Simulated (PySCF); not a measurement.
# CH7ClO3Si2 (SMILES O[SiH](O)O[SiH2]CCl): what the fields show

```xyz
14

O    -1.4328    0.2732   -1.5077
Si   -1.5011   -0.8873   -0.3856
O    -2.8126   -0.5907    0.5239
O    -0.1582   -0.8229    0.5218
Si    1.3064   -0.2513    0.8929
C     1.7148    1.2109   -0.2648
Cl    3.4042    1.7379   -0.0456
H    -2.2387    0.6941   -1.7939
H    -1.5151   -2.2138   -0.9730
H    -2.9356   -1.0413    1.3537
H     2.2459   -1.3469    0.6743
H     1.2241    0.2083    2.2784
H     1.0945    2.0840   -0.0719
H     1.6035    0.9452   -1.3145
```

Geometry: GFN2-xTB.

All numbers below come from PBE0/pcSseg-1, SCF density, gas phase, non-relativistic (PySCF).

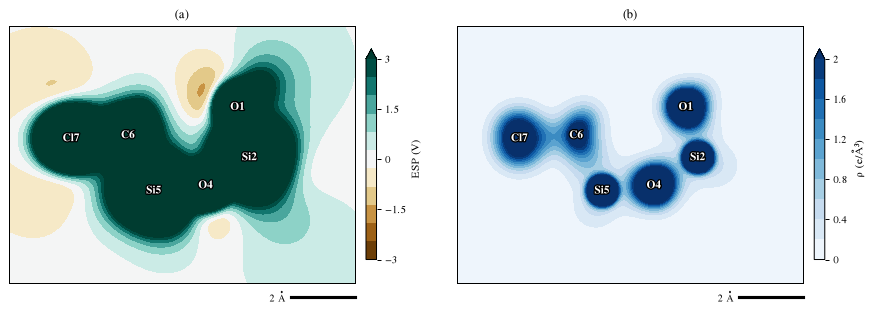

Figure 1. (a) molecular electrostatic potential; (b) electron density on the plane of atoms Si2, O4 and Si5.

> What do the fields say about this system?

The plane passes through O, Si, C and Cl nuclei.
Si–O (1.62 Å): the density is about 1.1 e/Å³ at the midpoint.
C–Cl (1.78 Å): ρ at the midpoint is about 1.3 e/Å³.
C–Si (1.91 Å): ρ is about 0.93 e/Å³ halfway.
In this plane, outside the dense part of the molecule, the potential is most negative (−1.4 V) near O1.

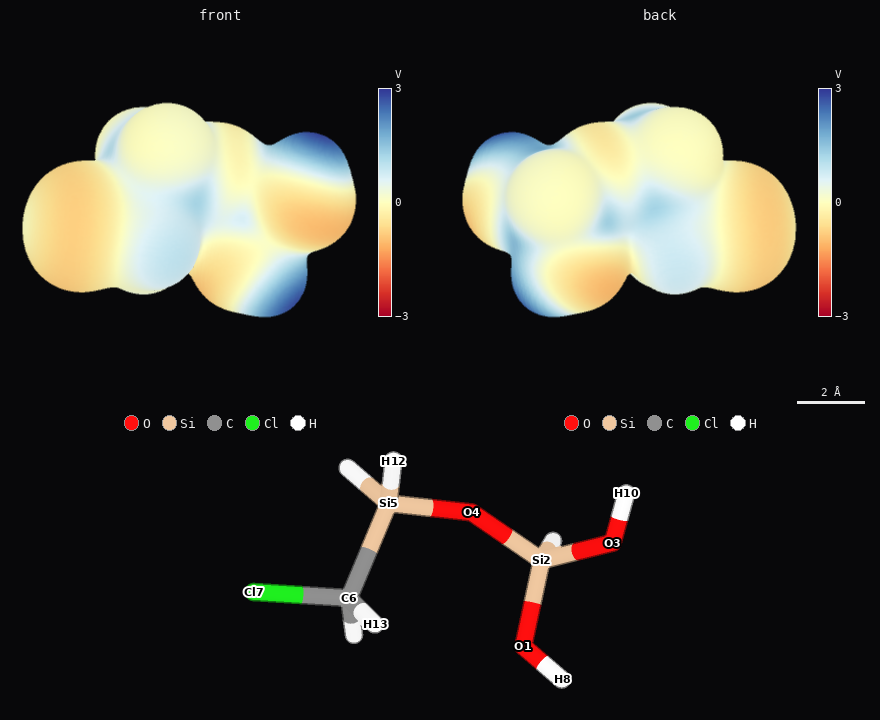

Figure 2. The molecular electrostatic potential painted on the density surface at 0.002 e/bohr³, seen from the front and from behind; red is negative and blue positive. The bare structure is drawn below in the same view.

> Where is the surface potential most negative and most positive?

The most negative region (about −1.0 V, or −23 kcal/mol for a unit charge) lies over O1 and O3, the most positive (about +2.7 V, or +62 kcal/mol for a unit charge) over H8 and H10.

> What dipole moment does the calculation give?

Its dipole moment is 3.13 D.

The PBE0/pcSseg-1 NMR shielding run behind this (14 atoms in its input) took 32 s of wall time on one thread of Arm Neoverse V1, with a peak memory of 0.79 GiB. The host was shared, so the time is rough.
